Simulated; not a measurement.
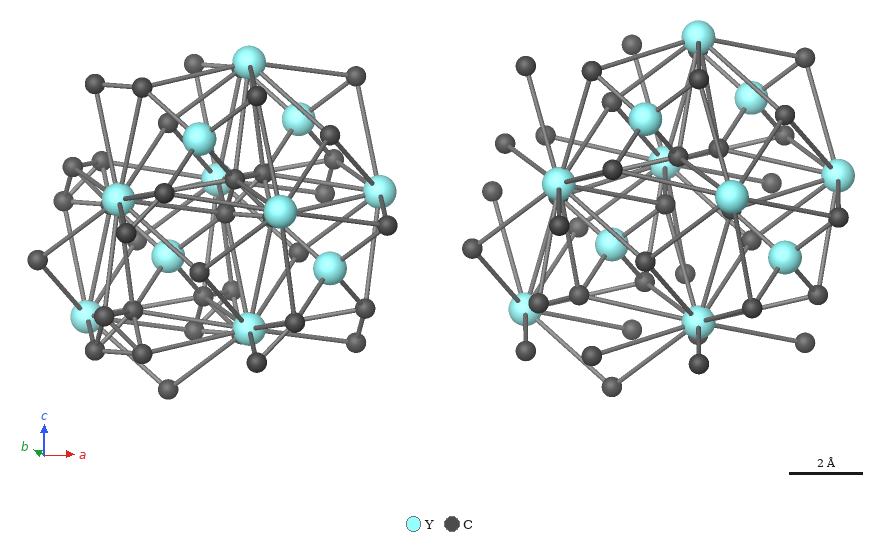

Two geometries of solid Y2C5 (a generated structure, set up in F-43m) (coarse preliminary run), drawn at one scale. One is the start of a relaxation, the other its converged end. The picture is a ball-and-stick view of the atoms within 5.8 Å of the atom that moves most (axes of the conventional cell (4 times the calculation's cell)), seen slightly off an axis. Lengths and directions refer to the drawn axes.

All numbers below come from DFT PBE, scalar-relativistic, plane waves, PAW. Set-up: plane-wave cutoff 420 eV; k-point mesh 4 × 4 × 4; occupations gaussian; smearing width 0.1 eV; no spin polarisation; cell and atoms relaxed; force threshold 0.04 eV/Å; at most 70 steps.

Which geometry has the lower energy?

Answer. The left one is the relaxed one. Over 6 accepted moves (7 points after the start) the energy falls by 8.294 eV per cell of the calculation. The largest force component goes from 4.2 to 0.00053 eV/Å. Pressure: −10.62 GPa at the start and −0.20 GPa at the end. At 1 point the geometry stayed and the basis and grid were re-selected for the new cell (energy shift of 13.1 meV per cell of the calculation at most each time). The largest moves relative to the cell, 0.29 Å, are those of C atoms. Y stays in place. Cell: a = b = c 7.911 → 7.397 Å (−6.5 %). Volume −18.3 %. Some distances before and after: C–C 2.134 → 1.525 Å, Y–Y 3.426 → 3.203 Å, C–Y 3.426 → 3.203 Å, C–Y 2.119 → 2.269 Å. New near contacts form: C–C (2.13 → 1.53 Å). The space group stays F-43m (No. 216).

The PBE cell relaxation behind this (7 atoms in its input) took 20 s on one thread of Intel Xeon Platinum 8259CL (Skylake/Cascade Lake), with a peak memory of 0.42 GiB. Command: `dft run input.yaml --threads 1 --pin off --max-ram 2048MiB --backend cpu --events-out ev --progress --plain --runs-dir out`. The host was shared, so the time is rough. The program was a development build.
